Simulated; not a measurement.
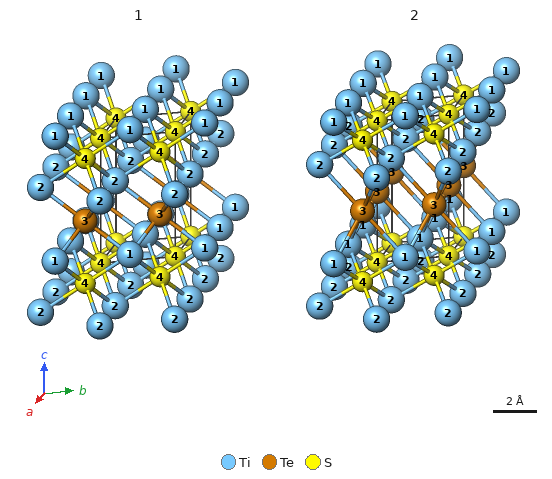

Two geometries of a crystal of Ti2TeS (a generated structure, set up in P-3m1) (coarse preliminary run), drawn at one scale. One is the start of a relaxation, the other its converged end. Style: ball-and-stick. Shown: the cell of the calculation, repeated 2 × 1 × 1 with one cell outlined, slightly off an axis.

Level of theory: DFT PBE, scalar-relativistic, plane waves, PAW. (plane-wave cutoff 420 eV; k-point mesh 6 × 6 × 4; occupations gaussian; smearing width 0.1 eV; no spin polarisation; cell and atoms relaxed; force threshold 0.05 eV/Å; at most 80 steps)

**Which one is relaxed?**

Structure 2 is the relaxed one. The largest moves relative to the cell, 0.42 Å, are those of Ti1 and Ti2. Ti1 goes along −c. Te and S stay in place. The drawn cell changes as follows: a = b 3.679 → 3.526 Å (−4.2 %), c 6.028 → 6.830 Å (+13.3 %); the volume changes by +4.1 %. Near-neighbour distances that change, for instance: Te3–S4 3.014 → 3.415 Å, Ti1–Te3 2.604 → 2.946 Å, Ti1–S4 2.604 → 2.407 Å. Bond angles that change, for instance: Ti1–Te3–Ti1 89.9° → 73.5°, Te3–Ti1–Te3 89.9° → 73.5°, Ti1–Te3–Ti2 90.1° → 106.5°. The space group stays P-3m1 (No. 164). After 6 accepted moves (8 points after the start) the energy has fallen by 1.847 eV per cell of the calculation. Largest force component: 2.6 eV/Å at the start, 0.0012 eV/Å at the end. The pressure goes from 11.61 to 0.01 GPa. The SCF was repeated twice at an unchanged geometry on a basis and grid sized afresh for the cell, which shifted the energy by 5.4 meV per cell of the calculation at most. The run took roughly 30 core-seconds on a shared host.
